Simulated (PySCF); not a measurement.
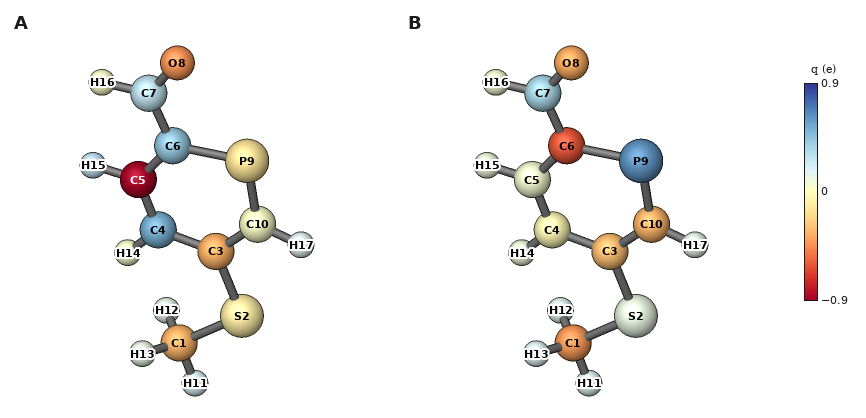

Atomic charges of one calculation by 2 schemes, on one colour scale. The computed structure is the end point of a GFN2-xTB optimisation. No frequency run is at hand to confirm it as a minimum. Level of theory: PBE0/pcSseg-1 (PySCF 2.14.0).

> The schemes are ESP-fitted, Mulliken. Which panel shows which?

A ESP-fitted, B Mulliken.

List the charges (e), one line for each set of equivalent atoms. Atoms whose distances differ by more than 0.02 Å in this geometry are listed apart.

```csv
atom,ESP-fitted,Mulliken
C1,−0.33,−0.41
S2,−0.09,0.12
C3,−0.34,−0.29
C4,0.53,−0.04
C5,−0.88,0.06
C6,0.43,−0.60
C7,0.29,0.36
O8,−0.43,−0.36
P9,−0.14,0.62
C10,0.03,−0.33
H11,0.20,0.17
H12,0.13,0.16
H13,0.12,0.16
H14,0.04,0.10
H15,0.27,0.10
H16,0.03,0.06
H17,0.16,0.13
```

The geometry is semi-empirical. Around P such bond lengths and angles can be off by a tenth of an ångström or more and by several degrees, and values that hang on the shape move with them.

Timing: the PBE0/pcSseg-1 NMR shielding run behind this (17 atoms in its input) took 49 s (wall time) on one thread (processor not recorded).
